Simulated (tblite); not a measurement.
C5H11FN2Si2: geometry relaxation (part 1 of 2)

The run: geometry relaxation of C5H11FN2Si2. Method and program: GFN2-xTB geometry optimisation, gas phase (tblite 0.8.0).

It belongs to a series of runs on one base structure; here: H on C replaced by CH2CN.

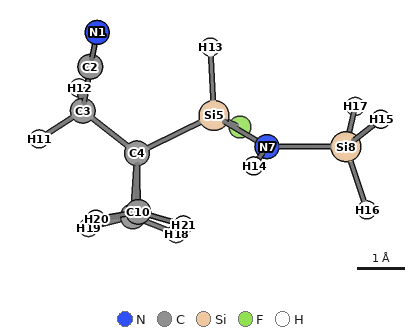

Figure 1. The input geometry (ball-and-stick view, seen at a tilt; atoms are numbered from 1 in the order of the input).

Input file:
```
{"job": {"kind": "relax", "xc": "GFN2-xTB", "basis": "xTB"}, "charge": 0, "multiplicity": 1}
N     -1.413600     3.262800     0.836800
C     -1.719700     2.321400     0.235600
C     -2.081900     1.109700    -0.520900
C     -1.127300     0.034100    -0.162300
Si     0.658600     0.398100    -0.510200
F      1.140000    -0.463800    -1.895100
N      1.649500    -0.083800     0.810000
Si     3.309300    -0.548500     0.534000
C     -1.499500    -1.424100    -0.358200
C     -1.350200    -0.862300     1.035500
H     -3.124300     0.771900    -0.267500
H     -2.072700     1.260600    -1.603400
H      0.886000     1.835300    -0.814400
H      1.294000    -0.120800     1.762100
H      4.177500     0.218000     1.441500
H      3.468400    -1.996900     0.705100
H      3.670100    -0.174600    -0.848200
H     -0.662500    -2.111600    -0.652200
H     -2.486800    -1.616600    -0.791000
H     -2.271200    -0.625300     1.617300
H     -0.452500    -1.166700     1.599600
```

The first line tells a small driver script what to run in tblite; the rest is the geometry in Å.

Hardware: 1 CPU thread, shared host.

Launch command:
```bash
OMP_NUM_THREADS=1 python <driver script> task.json out
```

What the program printed:
```
step      E/eV     max force
  0    -826.82937    1.992
  1    -826.98665    4.497
  2    -827.00457    3.464
  3    -827.15757    0.644
  4    -827.18655    0.523
  5    -827.21974    0.548
  6    -827.23559    0.351
  7    -827.25067    0.211
  8    -827.26086    0.340
  9    -827.26957    0.293
 10    -827.27608    0.168
 11    -827.28215    0.175
 12    -827.28825    0.223
 13    -827.29453    0.241
 14    -827.30017    0.179
 15    -827.30428    0.119
 16    -827.30736    0.142
 17    -827.31051    0.129
 18    -827.31386    0.157
 19    -827.31662    0.118
 20    -827.31846    0.076
 21    -827.31988    0.098
 22    -827.32147    0.088
 23    -827.32323    0.105
 24    -827.32464    0.083
 25    -827.32548    0.061
 26    -827.32602    0.051
 27    -827.32644    0.046
 28    -827.32676    0.036
 29    -827.32699    0.039
 30    -827.32719    0.030
 31    -827.32739    0.036
 32    -827.32759    0.034
 33    -827.32776    0.030
 34    -827.32793    0.035
 35    -827.32815    0.040
 36    -827.32840    0.050
 37    -827.32866    0.043
 38    -827.32890    0.041
 39    -827.32913    0.048
 40    -827.32940    0.046
 41    -827.32971    0.051
 42    -827.32997    0.041
 43    -827.33019    0.032
 44    -827.33041    0.037
 45    -827.33067    0.046
 46    -827.33093    0.041
 47    -827.33116    0.035
 48    -827.33135    0.041
 49    -827.33156    0.040
 50    -827.33180    0.036
 51    -827.33202    0.041
 52    -827.33220    0.029
 53    -827.33236    0.030
 54    -827.33255    0.035
 55    -827.33278    0.040
 56    -827.33302    0.046
 57    -827.33321    0.034
 58    -827.33336    0.030
 59    -827.33349    0.033
 60    -827.33364    0.031
 61    -827.33379    0.031
 62    -827.33395    0.027
 63    -827.33413    0.033
 64    -827.33435    0.040
 65    -827.33461    0.037
 66    -827.33486    0.053
 67    -827.33508    0.032
 68    -827.33529    0.060
 69    -827.33549    0.046
 70    -827.33566    0.032
 71    -827.33582    0.028
 72    -827.33596    0.029
 73    -827.33615    0.030
 74    -827.33628    0.024
 75    -827.33635    0.017
 76    -827.33638    0.015
 77    -827.33643    0.017
 78    -827.33651    0.024
 79    -827.33664    0.027
 80    -827.33677    0.022
 81    -827.33686    0.017
 82    -827.33692    0.019
 83    -827.33701    0.023
 84    -827.33714    0.026
 85    -827.33729    0.031
 86    -827.33742    0.021
 87    -827.33752    0.039
 88    -827.33763    0.023
 89    -827.33776    0.025
 90    -827.33788    0.029
 91    -827.33805    0.033
 92    -827.33827    0.041
 93    -827.33866    0.049
 94    -827.33915    0.048
 95    -827.33951    0.040
 96    -827.33966    0.048
 97    -827.33990    0.045
 98    -827.34013    0.035
 99    -827.34056    0.037
100    -827.34065    0.033
101    -827.34088    0.036
102    -827.34110    0.031
103    -827.34147    0.034
104    -827.34180    0.048
105    -827.34203    0.026
106    -827.34215    0.102
107    -827.34245    0.041
108    -827.34280    0.042
109    -827.34310    0.075
110    -827.34337    0.076
111    -827.34378    0.046
112    -827.34437    0.052
113    -827.34467    0.039
114    -827.34500    0.042
115    -827.34528    0.046
116    -827.34575    0.067
117    -827.34620    0.046
118    -827.34661    0.050
119    -827.34701    0.048
120    -827.34745    0.074
121    -827.34801    0.061
122    -827.34839    0.072
123    -827.34879    0.043
124    -827.34913    0.051
125    -827.34964    0.062
126    -827.35039    0.113
127    -827.35120    0.066
128    -827.35157    0.252
129    -827.35208    0.042
130    -827.35251    0.038
131    -827.35309    0.067
132    -827.35334    0.068
133    -827.35363    0.036
134    -827.35394    0.048
135    -827.35412    0.033
136    -827.35443    0.034
137    -827.35469    0.033
138    -827.35496    0.029
139    -827.35521    0.030
140    -827.35546    0.032
141    -827.35564    0.030
142    -827.35580    0.035
143    -827.35599    0.038
144    -827.35627    0.043
145    -827.35692    0.051
146    -827.35725    0.064
147    -827.35783    0.053
148    -827.35822    0.104
149    -827.35835    0.042
150    -827.35857    0.043
151    -827.35873    0.047
152    -827.35887    0.038
153    -827.35905    0.027
154    -827.35915    0.028
155    -827.35928    0.033
156    -827.35943    0.031
157    -827.35953    0.015
158    -827.35958    0.014
159    -827.35963    0.016
160    -827.35969    0.017
161    -827.35977    0.023
162    -827.35988    0.022
163    -827.36000    0.023
164    -827.36011    0.023
165    -827.36025    0.027
166    -827.36045    0.036
167    -827.36071    0.053
168    -827.36101    0.078
169    -827.36133    0.075
170    -827.36172    0.064
171    -827.36227    0.049
172    -827.36314    0.054
173    -827.36447    0.066
174    -827.36397    0.238
175    -827.36620    0.192
176    -827.36775    0.083
177    -827.36874    0.085
178    -827.37005    0.147
179    -827.37128    0.164
180    -827.37281    0.271
181    -827.37405    0.364
182    -827.37693    0.202
183    -827.37840    0.248
184    -827.38104    0.132
185    -827.38257    0.210
186    -827.38454    0.217
187    -827.38576    0.168
188    -827.38728    0.117
189    -827.38904    0.095
190    -827.39074    0.146
191    -827.39158    0.112
192    -827.39247    0.124
193    -827.39345    0.135
194    -827.39466    0.096
195    -827.39567    0.081
196    -827.39676    0.102
197    -827.39862    0.141
198    -827.40052    0.096
199    -827.40276    0.106
200    -827.40502    0.158
201    -827.40727    0.137
202    -827.40827    0.271
203    -827.41050    0.222
204    -827.41174    0.068
205    -827.41350    0.074
206    -827.41474    0.092
207    -827.41595    0.064
208    -827.41692    0.058
209    -827.41777    0.078
210    -827.41832    0.125
211    -827.41876    0.058
212    -827.41910    0.070
213    -827.41942    0.064
214    -827.41964    0.050
215    -827.41988    0.036
216    -827.42011    0.034
217    -827.42028    0.028
218    -827.42041    0.028
219    -827.42050    0.017
220    -827.42058    0.019
221    -827.42065    0.022
222    -827.42071    0.021
223    -827.42077    0.015
224    -827.42082    0.013
225    -827.42085    0.020
226    -827.42088    0.013
227    -827.42090    0.010
```

Trajectory as extended XYZ (Å, eV, eV/Å), 11 of the 228 frames kept, from step=0 to step=227:
```
21
Properties=species:S:1:pos:R:3:forces:R:3 step=0 energy=-826.82937
N    -1.4136    3.2628    0.8368   -0.5390  -1.6490  -0.9790
C    -1.7197    2.3214    0.2356   -0.0460   0.7610   0.1580
C    -2.0819    1.1097   -0.5209   -1.1630   0.4890   0.6490
C    -1.1273    0.0341   -0.1623    1.1090  -1.3560   0.2160
Si    0.6586    0.3981   -0.5102    1.1350   0.3230  -1.0650
F     1.1400   -0.4638   -1.8951   -0.5440   0.8760   1.4200
N     1.6495   -0.0838    0.8100    0.2010  -0.2190  -0.1490
Si    3.3093   -0.5485    0.5340    0.4330   0.1860  -0.2130
C    -1.4995   -1.4241   -0.3582    0.5280  -0.1210   0.1950
C    -1.3502   -0.8623    1.0355   -0.8370   0.3150  -0.0110
H    -3.1243    0.7719   -0.2675    0.6110   0.5500   0.0130
H    -2.0727    1.2606   -1.6034    0.1310   0.3940   0.0810
H     0.8860    1.8353   -0.8144   -0.0270  -0.6000  -0.1120
H     1.2940   -0.1208    1.7621    0.1450   0.1160  -0.5450
H     4.1775    0.2180    1.4415   -0.1690  -0.1110   0.0570
H     3.4684   -1.9969    0.7051   -0.0800   0.0300   0.0890
H     3.6701   -0.1746   -0.8482   -0.1590  -0.0900   0.3180
H    -0.6625   -2.1116   -0.6522   -1.1800   0.6630   0.0310
H    -2.4868   -1.6166   -0.7910    0.5040  -0.1930   0.3560
H    -2.2712   -0.6253    1.6173    0.9140  -0.4950  -0.3120
H    -0.4525   -1.1667    1.5996   -0.9660   0.1330  -0.1950
21
Properties=species:S:1:pos:R:3:forces:R:3 step=23 energy=-827.32323
N    -1.5357    3.2422    0.8218   -0.0440  -0.0150  -0.0050
C    -1.8023    2.2989    0.2324    0.0270  -0.0210   0.0300
C    -2.0970    1.0862   -0.4856   -0.0200   0.0530   0.0000
C    -1.0826    0.0058   -0.1367   -0.0030   0.0350   0.0290
Si    0.7071    0.4547   -0.5440    0.0160   0.0080  -0.0500
F     1.0939   -0.3367   -1.9008   -0.0150  -0.0320   0.0440
N     1.7681   -0.1095    0.6778    0.0020  -0.0150  -0.0320
Si    3.4432   -0.5732    0.5301    0.0250   0.0060   0.0080
C    -1.5323   -1.4180   -0.3379    0.0050   0.0430  -0.0960
C    -1.4216   -0.8671    1.0416    0.0240   0.0320   0.0270
H    -3.1139    0.7702   -0.2274    0.0310   0.0010  -0.0370
H    -2.0592    1.3060   -1.5575   -0.0250  -0.0100  -0.0010
H     0.8853    1.8454   -0.9317   -0.0290   0.0160   0.0210
H     1.4266   -0.0181    1.6207    0.0320  -0.0030  -0.0010
H     4.1863    0.1727    1.5513   -0.0110  -0.0040  -0.0260
H     3.5437   -2.0147    0.7913   -0.0180   0.0240  -0.0190
H     3.8528   -0.2279   -0.8269    0.0030  -0.0250   0.0700
H    -0.7970   -2.1312   -0.6723    0.0330  -0.0650   0.0080
H    -2.5157   -1.5860   -0.7489   -0.0670  -0.0290  -0.0180
H    -2.3341   -0.6624    1.5819   -0.0320   0.0370   0.0280
H    -0.6245   -1.2202    1.6749    0.0650  -0.0340   0.0230
21
Properties=species:S:1:pos:R:3:forces:R:3 step=45 energy=-827.33067
N    -1.6329    3.2279    0.8829    0.0010  -0.0020   0.0190
C    -1.8460    2.2897    0.2648   -0.0060  -0.0090  -0.0060
C    -2.0982    1.0938   -0.4947    0.0070  -0.0060   0.0040
C    -1.0808    0.0125   -0.1520   -0.0060  -0.0090   0.0130
Si    0.7134    0.4453   -0.5662   -0.0240  -0.0090   0.0150
F     1.1045   -0.3813   -1.8977   -0.0070  -0.0020  -0.0090
N     1.7839   -0.0993    0.6573    0.0080   0.0020   0.0000
Si    3.4561   -0.5833    0.5366    0.0050  -0.0110   0.0050
C    -1.5474   -1.4088   -0.3393    0.0120   0.0050   0.0040
C    -1.4016   -0.8509    1.0389   -0.0060  -0.0250  -0.0120
H    -3.1162    0.7552   -0.2739    0.0140   0.0000  -0.0020
H    -2.0426    1.3418   -1.5596    0.0060   0.0000   0.0010
H     0.8701    1.8376   -0.9565    0.0030   0.0130  -0.0170
H     1.4558    0.0143    1.6026   -0.0180   0.0180  -0.0170
H     4.1862    0.1609    1.5670   -0.0030  -0.0060  -0.0020
H     3.5228   -2.0249    0.8008    0.0010   0.0030  -0.0030
H     3.9186   -0.2563   -0.8052   -0.0180   0.0000   0.0090
H    -0.8272   -2.1377   -0.6808   -0.0100   0.0120   0.0290
H    -2.5436   -1.5753   -0.7280    0.0300   0.0160   0.0210
H    -2.2975   -0.6351    1.6067    0.0270   0.0110  -0.0360
H    -0.5863   -1.2091    1.6505   -0.0170  -0.0020  -0.0170
21
Properties=species:S:1:pos:R:3:forces:R:3 step=68 energy=-827.33529
N    -1.7233    3.1411    1.0356    0.0010  -0.0520  -0.0300
C    -1.8900    2.2463    0.3426    0.0020   0.0320   0.0150
C    -2.0850    1.0985   -0.5041    0.0050   0.0050  -0.0080
C    -1.0663    0.0162   -0.1710    0.0180   0.0050   0.0000
Si    0.7206    0.4379   -0.6180    0.0100   0.0190   0.0010
F     1.1102   -0.4417   -1.9160   -0.0060  -0.0010   0.0220
N     1.7882   -0.0427    0.6341   -0.0200   0.0200   0.0010
Si    3.4395   -0.5980    0.5476   -0.0440  -0.0010   0.0020
C    -1.5368   -1.4067   -0.3276    0.0030   0.0030  -0.0110
C    -1.3749   -0.8264    1.0376    0.0020  -0.0040  -0.0070
H    -3.1063    0.7322   -0.3563    0.0060   0.0060   0.0050
H    -1.9786    1.4104   -1.5475   -0.0120   0.0120  -0.0020
H     0.8740    1.8121   -1.0768   -0.0080  -0.0170   0.0050
H     1.4565    0.1389    1.5676    0.0020   0.0090  -0.0110
H     4.1647    0.1152    1.6010    0.0200  -0.0010  -0.0020
H     3.4417   -2.0413    0.8046    0.0160  -0.0210   0.0010
H     3.9273   -0.2862   -0.7878    0.0210   0.0060  -0.0040
H    -0.8201   -2.1438   -0.6558    0.0080  -0.0030  -0.0100
H    -2.5342   -1.5774   -0.7069   -0.0170  -0.0060   0.0110
H    -2.2620   -0.5885    1.6080    0.0010  -0.0080   0.0060
H    -0.5539   -1.1791    1.6433   -0.0080   0.0010   0.0150
21
Properties=species:S:1:pos:R:3:forces:R:3 step=91 energy=-827.33805
N    -1.7132    3.0719    1.1113    0.0020   0.0070  -0.0180
C    -1.8925    2.2156    0.3748   -0.0140   0.0090   0.0290
C    -2.0891    1.0981   -0.5102   -0.0010   0.0230   0.0120
C    -1.0676    0.0153   -0.1849   -0.0110  -0.0030  -0.0160
Si    0.7183    0.4377   -0.6338    0.0070   0.0020   0.0060
F     1.1207   -0.5002   -1.8857    0.0040   0.0060   0.0130
N     1.7988    0.0332    0.6347    0.0050   0.0020   0.0100
Si    3.4210   -0.6055    0.5560    0.0030  -0.0040  -0.0020
C    -1.5331   -1.4094   -0.3342   -0.0090  -0.0090  -0.0050
C    -1.3679   -0.8245    1.0284    0.0080  -0.0020  -0.0080
H    -3.1113    0.7274   -0.3779    0.0220   0.0030   0.0060
H    -1.9796    1.4437   -1.5428    0.0130  -0.0280   0.0050
H     0.8496    1.7922   -1.1511    0.0060   0.0020  -0.0100
H     1.4963    0.3032    1.5566   -0.0130   0.0040  -0.0190
H     4.1680    0.0524    1.6315   -0.0150  -0.0010  -0.0140
H     3.3714   -2.0544    0.7845   -0.0120   0.0080  -0.0080
H     3.9479   -0.2928   -0.7666    0.0070   0.0000   0.0160
H    -0.8156   -2.1436   -0.6672    0.0020  -0.0050  -0.0020
H    -2.5337   -1.5857   -0.7027   -0.0130  -0.0060  -0.0070
H    -2.2551   -0.5902    1.6008    0.0140  -0.0060   0.0010
H    -0.5421   -1.1675    1.6330   -0.0030  -0.0030   0.0130
```

Cost: the GFN2-xTB geometry optimisation behind this (21 atoms in its input) needed 4.1 s (wall time) on one thread of Arm Neoverse N1, with a peak memory of 0.18 GiB. The machine was shared with other jobs, which can slow a run.
